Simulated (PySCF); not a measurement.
# Frequency calculation, with input and output: CHCl2F

CHCl2F (fluorodichloromethane), SMILES FC(Cl)Cl, computed with PBE0/pcSseg-1 displacements along normal modes, gas phase (PySCF 2.14.0).

The input sets isotopic masses.

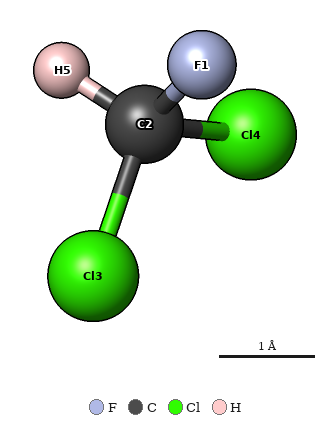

Figure 1. The structure as given in the input (ball-and-stick view, seen at a tilt; atoms are numbered from 1 in the order of the input).

The input
```
{"job": {"xc": "PBE0", "basis": "pcSseg-1", "grid": 2, "temperatures": [250, 298.15], "kind": "vib", "mass_numbers": [19, 12, 37, 35, 2]}, "charge": 0, "multiplicity": 1}
F     -0.054090     1.196520    -0.708663
C      0.004547     0.100818     0.058332
Cl     1.498139    -0.779769    -0.296348
Cl    -1.430718    -0.892852    -0.232088
H      0.016609     0.386693     1.110026
```

The first line tells a small driver script what to run in PySCF; the rest is the geometry in Å.

Machine: 1 CPU thread, shared host.

Launched with:
```bash
OMP_NUM_THREADS=1 python <driver script> task.json out
```

Output
```
mode    cm-1    km/mol   phi_rrr   E(+)/cm-1  E(-)/cm-1
  1    277.16     0.22      26.6      50.80      49.02
  2    371.18     0.04      -5.2      66.84      66.82
  3    460.97     2.10      32.5      84.13      81.84
  4    706.97    37.46      68.2     129.84     124.69
  5    766.24   150.21      17.4     138.47     137.58
  6    964.31   171.34      -0.5     174.05     174.41
  7    993.62    11.74     102.9     182.67     175.82
  8   1147.16   234.65     442.6     223.25     191.26
  9   2339.95     5.54   -1251.7     379.30     469.15
```

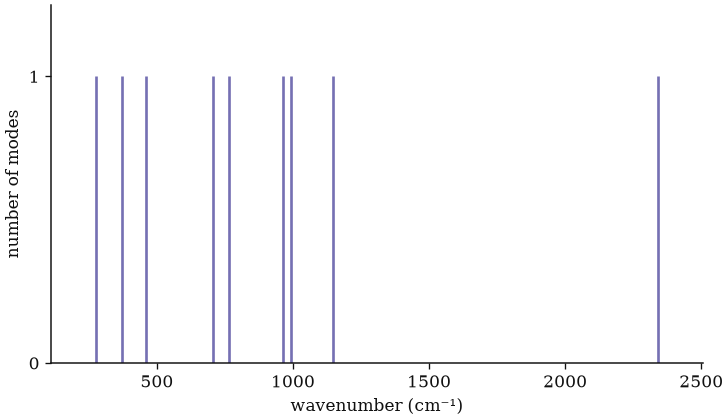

Figure 2. Harmonic vibrational wavenumbers from the force constants; neighbouring modes closer than 9 cm⁻¹ are counted in one stick. 9 modes from 277 to 2340 cm⁻¹, none imaginary.

Results in brief

| quantity | value |
| --- | --- |
| outcome | converged |
| wavenumbers, lowest and highest | 277 and 2340 cm⁻¹ |
| wall time | 59 s |
| peak memory | 0.46 GiB |

Hardware used: one thread of Arm Neoverse V2. The machine was shared with other jobs.
